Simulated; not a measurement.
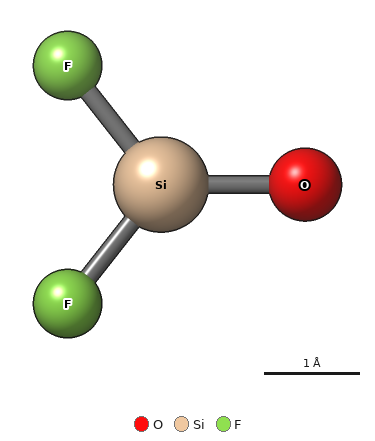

Figure 1. The input geometry (ball-and-stick view, seen at a tilt).

# SiOF2: single-point calculation

System: SiOF2.
Method: MP2/def2-SVP, RHF.

The geometry was optimised with B3LYP/def2-SVP.

## The program's output
```
Functional definition: HF
  name "HF"
  exchange = exact_x
  correlation = 0
549 factors; integrals over basis functions are off by at most 5.1e-4 eV
mean field evaluation 1: about -15300.5659 eV, gradient 4.9e1 eV
mean field evaluation 2: about -15300.6255 eV, gradient 4.9e1 eV
mean field evaluation 4: about -15305.0857 eV, gradient 4.0e0 eV
mean field evaluation 8: about -15305.1315 eV, gradient 3.5e-1 eV
mean field evaluation 16: about -15305.1328 eV, gradient 3.0e-6 eV
mean field -15305.13279998 eV, -562.4532562075 hartree, gradient 3.0e-6 eV, S^2 0.000000; 0 other end points of the search recorded, 0 dependent functions left out
8 core orbitals not correlated: weight in the atoms' cores, before any rotation towards them, 1.000 or more for the frozen orbitals, at most 0.000 for the correlated occupied ones
reference -15305.13279998 eV, -562.4532562075 hartree; 12, 12 occupied and 40, 40 virtual orbitals, 549 factors
second order -17.64457702 eV of doubles, -0.00000000 eV of singles
Total energy: -15322.77737700 eV, -563.1016824533 hartree
```

This output came from the following input.

## Input file
```yaml
crystal:
  periodic: [false, false, false]
  atoms:
    - {symbol: O, position_ang: [-0.274976, 0.177100, 1.609444]}
    - {symbol: Si, position_ang: [0.238316, -0.328304, 0.274542]}
    - {symbol: F, position_ang: [-0.407615, -1.439651, -0.670673]}
    - {symbol: F, position_ang: [1.549275, 0.128455, -0.511912]}
basis:
  gaussian: {orbitals: def2-SVP}
total_charge: 0
correlation: {method: mp2, frozen_orbitals: {F: 1, O: 1, Si: 5}}
```

Launched with:
```bash
dft run run.yaml --threads 1 --pin off --max-ram 3480MiB --events-out events.jsonl --progress --plain --runs-dir runs
```

## Key numbers

```json
{"quantity": "outcome", "value": "converged"}
{"quantity": "total energy", "value": "−563.101682 hartree"}
{"quantity": "SCF energy", "value": "−562.453256 hartree"}
{"quantity": "MP2 energy", "value": "−563.101682 hartree"}
{"quantity": "correlation energy", "value": "−0.648426 hartree"}
{"quantity": "basis functions", "value": "60"}
{"quantity": "SCF solution under orbital rotations", "value": "stable"}
{"quantity": "hardware", "value": "1 thread of Arm Neoverse V1, 24 GiB of memory available, shared host"}
{"quantity": "peak memory", "value": "0.088 GiB"}
```

Timing: the run behind this (4 atoms in its input) took 0.4 s on one thread of Arm Neoverse V1. The machine was shared with other jobs. The program was a development build.
